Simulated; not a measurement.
# Electrostatic potential of 1T-ZnBr₂ under 2H-WSe₂

1T-ZnBr₂ under 2H-WSe₂ between vacuum on both sides (RPBE-D3(BJ), 18 × 18 k-points in the plane). The curve is the electrostatic potential energy of an electron, averaged over planes parallel to the surface; zero is the valence edge.

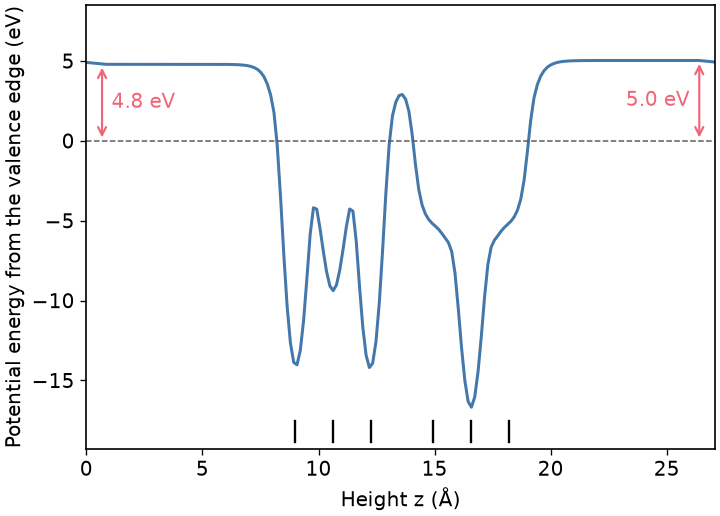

Away from the layers the potential is flat, and its height above the valence edge is the ionisation energy: 5.0 eV on the upper face and 4.8 eV on the lower one. The difference of 0.2 eV is the step that the slab's dipole makes between its two sides. The ticks at the foot mark the six atomic layers, 9.2 Å from the first to the last. Near the atoms the curve depends on how their cores are smoothed; only its flat parts count here. Both sheets share one cell in the plane, so at least one of them is strained.

Unless a measurement is named, the values are calculated.

Run time: 40 s on 4 threads of Arm Neoverse V1, shared host (SCF, bands and DOS, RPBE-D3(BJ), ZnWSe2Br2, 6 atoms, k-mesh 18×18×1, cutoff 420 eV).
